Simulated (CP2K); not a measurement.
# One shape, several levels: C4H10S (isobutyl mercaptan)

Wanted: a comparison of 3 runs (GFN2-xTB, PM6, GFN1-xTB) of C4H10S (isobutyl mercaptan). 

The calculation is run with CP2K 2026.2.

1 further run of the same task is left out (it didn't finish).

### 1 The structure to begin with

C4H10S: 15 atoms, total charge 0, spin state singlet. SMILES: `CC(C)CS`. One bond was lengthened or shortened from a relaxed shape.

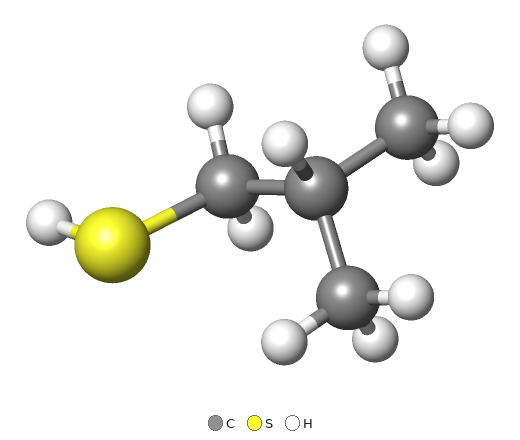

Viewed from a chosen angle; carbon grey, sulfur yellow, hydrogen white.

### 2 The energy at GFN2-xTB (run 1)

File gas.inp:

```
&GLOBAL
  PROJECT_NAME gas
  RUN_TYPE ENERGY
  PRINT_LEVEL MEDIUM
&END GLOBAL

&FORCE_EVAL
  METHOD Quickstep
  &DFT
    &QS
      METHOD XTB
      EPS_DEFAULT 1.0E-10
      &XTB
        GFN_TYPE TBLITE
        &TBLITE
          METHOD GFN2
        &END TBLITE
        CHECK_ATOMIC_CHARGES F
      &END XTB
    &END QS
    # cluster boundary conditions
    &POISSON
      PERIODIC NONE
      POISSON_SOLVER ANALYTIC
    &END POISSON
    &SCF
      SCF_GUESS ATOMIC
      EPS_SCF 1.0E-07
      MAX_SCF 150
      ADDED_MOS 4
      &DIAGONALIZATION
        ALGORITHM STANDARD
      &END DIAGONALIZATION
      &MIXING
        METHOD DIRECT_P_MIXING
        ALPHA 0.4
      &END MIXING
      &SMEAR ON
        METHOD FERMI_DIRAC
        ELECTRONIC_TEMPERATURE [K] 300
      &END SMEAR
    &END SCF
    # extra output
    &PRINT
      &MOMENTS
        PERIODIC F
        REFERENCE COM
        MAX_MOMENT 1
      &END MOMENTS
      &MO ON
        ENERGIES T
        OCCUPATION_NUMBERS T
        NDIGITS 6
        &EACH
          QS_SCF 0
        &END EACH
        ADD_LAST NUMERIC
      &END MO
      &HIRSHFELD OFF
      &END HIRSHFELD
    &END PRINT
  &END DFT
  # atoms, cell and kinds
  &SUBSYS
    &CELL
      ABC 14 14.7 13.3
      PERIODIC NONE
    &END CELL
    &COORD
      C     -1.117604    -0.764949     0.755092
      C      0.170696    -0.113149     0.274792
      C      1.202296    -1.165749    -0.107008
      C     -0.063804     0.818051    -0.908108
      S     -1.140004     2.204251    -0.431808
      H     -1.860604    -0.025849     1.060992
      H     -1.560904    -1.371549    -0.041108
      H     -0.924404    -1.421049     1.606992
      H      0.643000     0.580300     1.217100
      H      2.145896    -0.710149    -0.417508
      H      0.838896    -1.783849    -0.934008
      H      1.410396    -1.829649     0.735292
      H      0.889496     1.220751    -1.255008
      H     -0.526904     0.264051    -1.729408
      H     -1.042604     2.882151    -1.585308
    &END COORD
    &TOPOLOGY
      &CENTER_COORDINATES
      &END CENTER_COORDINATES
    &END TOPOLOGY
  &END SUBSYS
&END FORCE_EVAL
```

Started as:

```bash
OMP_NUM_THREADS=1 cp2k.psmp -i gas.inp -o gas.out
```

Output:

```text
CP2K| version string:                                       CP2K version 2026.2
[...]
 GLOBAL| Method name                                                        CP2K
[...]
 GLOBAL| Run type                                                         ENERGY
[...]
                             - Atoms:                                         15
[...]
                             - Spherical basis functions:                     35
[...]
 Number of electrons:                                                         32
[...]
  *** SCF run converged in    14 steps ***
[...]
  Fermi energy:                                                -0.23124065339978
[...]
 TB_DIPOLE| Moment [Debye]          0.74794708      -0.95010127      -0.99598840
 TB_DIPOLE| Derivative [a.u.]       0.00000000       0.00000000       0.00000000
[...]
 ENERGY| Total FORCE_EVAL ( QS ) energy [hartree]            -16.896563735701442
[...]
```

Wall time 0.28 s (1 thread of Arm Neoverse V1, shared host).

### 3 A single-point energy at PM6 (run 2)

File calc.inp:

```
&GLOBAL
  PROJECT calc
  RUN_TYPE ENERGY
  PRINT_LEVEL MEDIUM
&END GLOBAL

&FORCE_EVAL
  METHOD QS
  &DFT
    CHARGE 0
    MULTIPLICITY 1
    ! Quickstep
    &QS
      METHOD PM6
      EPS_DEFAULT 1.0E-10
      &SE
        &COULOMB
          CUTOFF [angstrom] 50
          RC_RANGE [angstrom] 0
        &END COULOMB
        &EXCHANGE
          CUTOFF [angstrom] 50
          RC_RANGE [angstrom] 0
        &END EXCHANGE
      &END SE
    &END QS
    ! isolated system
    &POISSON
      PERIODIC NONE
      POISSON_SOLVER ANALYTIC
    &END POISSON
    &SCF
      SCF_GUESS ATOMIC
      EPS_SCF 1.0E-07
      MAX_SCF 150
      ADDED_MOS 2
      &DIAGONALIZATION
        ALGORITHM STANDARD
      &END DIAGONALIZATION
      &MIXING
        METHOD DIRECT_P_MIXING
        ALPHA 0.4
      &END MIXING
    &END SCF
    ! extra output
    &PRINT
      &MOMENTS
        PERIODIC F
        REFERENCE COM
        MAX_MOMENT 1
      &END MOMENTS
      &MO ON
        ENERGIES T
        OCCUPATION_NUMBERS T
        NDIGITS 6
        &EACH
          QS_SCF 0
        &END EACH
        ADD_LAST NUMERIC
      &END MO
      &HIRSHFELD OFF
      &END HIRSHFELD
    &END PRINT
  &END DFT
  ! structure
  &SUBSYS
    &CELL
      ABC [angstrom] 14 14.7 13.3
      PERIODIC NONE
    &END CELL
    &COORD
      C     -1.117604    -0.764949     0.755092
      C      0.170696    -0.113149     0.274792
      C      1.202296    -1.165749    -0.107008
      C     -0.063804     0.818051    -0.908108
      S     -1.140004     2.204251    -0.431808
      H     -1.860604    -0.025849     1.060992
      H     -1.560904    -1.371549    -0.041108
      H     -0.924404    -1.421049     1.606992
      H      0.643000     0.580300     1.217100
      H      2.145896    -0.710149    -0.417508
      H      0.838896    -1.783849    -0.934008
      H      1.410396    -1.829649     0.735292
      H      0.889496     1.220751    -1.255008
      H     -0.526904     0.264051    -1.729408
      H     -1.042604     2.882151    -1.585308
    &END COORD
    &TOPOLOGY
      &CENTER_COORDINATES
      &END CENTER_COORDINATES
    &END TOPOLOGY
  &END SUBSYS
&END FORCE_EVAL
```

Started as:

```bash
OMP_NUM_THREADS=1 cp2k.psmp -i calc.inp > calc.out 2>&1
```

Output:

```text
CP2K| version string:                                       CP2K version 2026.2
[...]
 GLOBAL| Method name                                                        CP2K
[...]
 GLOBAL| Run type                                                         ENERGY
[...]
                             - Atoms:                                         15
[...]
                             - Spherical basis functions:                     35
[...]
 Number of electrons:                                                         32
[...]
     1 P_Mix/Diag. 0.40E+00    0.0     0.81026932       -20.6414361091 -2.06E+01
[...]
    27 DIIS/Diag.  0.98E-07    0.0     0.00000006       -29.4290172707 -1.28E-13
  *** SCF run converged in    27 steps ***
  Core-core repulsion energy [eV]:                           2567.00833602029115
  Core Hamiltonian energy [eV]:                             -1251.12987319464514
  Two-electron integral energy [eV]:                        -4233.36549659966568
  Electronic energy [eV]:                                   -3367.81262149447821
  Total energy [eV]:                                         -800.80428547418660
  Atomic reference energy [eV]:                               800.13382433944093
  Heat of formation [kcal/mol]:                               -15.46120229221941
[...]
 SE_DIPOLE| Moment [Debye]         -1.09431087       1.03615714       1.02971545
 SE_DIPOLE| Derivative [a.u.]       0.00000000       0.00000000       0.00000000
 ENERGY| Total FORCE_EVAL ( QS ) energy [hartree]            -29.429017270697948
[...]
```

It took 0.3 s on 1 thread of Arm Neoverse V1, shared host.

### 4 The energy at GFN1-xTB (run 3)

File molecule.xyz:

```xyz
15

C     -1.117604    -0.764949     0.755092
C      0.170696    -0.113149     0.274792
C      1.202296    -1.165749    -0.107008
C     -0.063804     0.818051    -0.908108
S     -1.140004     2.204251    -0.431808
H     -1.860604    -0.025849     1.060992
H     -1.560904    -1.371549    -0.041108
H     -0.924404    -1.421049     1.606992
H      0.643000     0.580300     1.217100
H      2.145896    -0.710149    -0.417508
H      0.838896    -1.783849    -0.934008
H      1.410396    -1.829649     0.735292
H      0.889496     1.220751    -1.255008
H     -0.526904     0.264051    -1.729408
H     -1.042604     2.882151    -1.585308
```

File molecule.inp:

```
&GLOBAL
  PROJECT_NAME molecule
  RUN_TYPE ENERGY
  PRINT_LEVEL MEDIUM
&END GLOBAL

&FORCE_EVAL
  METHOD QS
  &DFT
    &QS
      METHOD XTB
      EPS_DEFAULT 1.0E-10
      &XTB
        GFN_TYPE 1
        CHECK_ATOMIC_CHARGES F
      &END XTB
    &END QS
    # cluster boundary conditions
    &POISSON
      PERIODIC NONE
      POISSON_SOLVER ANALYTIC
    &END POISSON
    &SCF
      SCF_GUESS ATOMIC
      EPS_SCF 1.0E-07
      MAX_SCF 150
      ADDED_MOS 2
      &DIAGONALIZATION
        ALGORITHM STANDARD
      &END DIAGONALIZATION
      &MIXING
        METHOD BROYDEN_MIXING
        ALPHA 0.2
        NBUFFER 8
      &END MIXING
      &SMEAR ON
        METHOD FERMI_DIRAC
        ELECTRONIC_TEMPERATURE [K] 300
      &END SMEAR
    &END SCF
    # extra output
    &PRINT
      &MOMENTS
        PERIODIC F
        REFERENCE COM
        MAX_MOMENT 1
      &END MOMENTS
      &MO ON
        ENERGIES T
        OCCUPATION_NUMBERS T
        NDIGITS 6
        &EACH
          QS_SCF 0
        &END EACH
        ADD_LAST NUMERIC
      &END MO
      &HIRSHFELD OFF
      &END HIRSHFELD
    &END PRINT
  &END DFT
  &SUBSYS
    # vacuum box
    &CELL
      ABC 20 20.7 19.3
      PERIODIC NONE
    &END CELL
    &TOPOLOGY
      COORD_FILE_NAME molecule.xyz
      COORD_FILE_FORMAT XYZ
      &CENTER_COORDINATES
      &END CENTER_COORDINATES
    &END TOPOLOGY
  &END SUBSYS
&END FORCE_EVAL
```

Started as:

```bash
OMP_NUM_THREADS=1 cp2k.psmp -i molecule.inp -o molecule.out
```

Output:

```text
CP2K| version string:                                       CP2K version 2026.2
[...]
 GLOBAL| Method name                                                        CP2K
[...]
 GLOBAL| Run type                                                         ENERGY
[...]
                             - Atoms:                                         15
[...]
                             - Spherical basis functions:                     45
[...]
 Number of electrons:                                                         32
[...]
     1 NoMix/Diag. 0.20E+00    0.0     0.24510092       -17.5280993559 -1.75E+01
[...]
    29 Broy./Diag. 0.20E+00    0.0     0.00000006       -17.5444713884 -1.02E-08
  *** SCF run converged in    29 steps ***
[...]
  Fermi energy:                                                -0.20637728967476
[...]
 TB_DIPOLE| Moment [Debye]          0.42860102      -0.30193632      -0.79559044
 TB_DIPOLE| Derivative [a.u.]       0.00000000       0.00000000       0.00000000
[...]
 ENERGY| Total FORCE_EVAL ( QS ) energy [hartree]            -17.544471388408510
[...]
```

Run time: 0.38 s. Hardware: 1 thread of Arm Neoverse V1, shared host.

### 5 All runs side by side

| run | level | added orbitals | smearing temperature | energy (Eh) | dipole moment (D) | HOMO energy (eV) | LUMO energy (eV) | wall time |
| --- | --- | --- | --- | --- | --- | --- | --- | --- |
| 1 | GFN2-xTB | 4 | 300 | -16.896564 | 1.57 | -9.96 | -5.41 | 0.28 s |
| 2 | PM6 | 2 | – | -29.429017 | 1.83 | -8.86 | 0.62 | 0.3 s |
| 3 | GFN1-xTB | 2 | 300 | -17.544471 | 0.95 | -10.67 | -4.74 | 0.38 s |

### 6 Outcome

| quantity | value |
| --- | --- |
| run 3: total energy | -17.54447 Eh |
| run 3: dipole moment (from atomic charges alone) | 0.95 D |
| run 3: HOMO energy | -10.67 eV |
| run 3: LUMO energy | -4.74 eV |
| run 3: HOMO–LUMO gap | 5.93 eV |
| run 3: dispersion energy | -14.84 kJ/mol |

The dipole moment (its size) runs from 0.95 D (GFN1-xTB) to 1.83 D (PM6). Some of these are taken from atomic charges alone. The HOMO–LUMO gap runs from 4.54 eV (GFN2-xTB) to 9.48 eV (PM6). Force-field and semi-empirical energies have zeros of their own, so their totals don't compare. All runs together took 0.96 s, the longest 0.38 s.
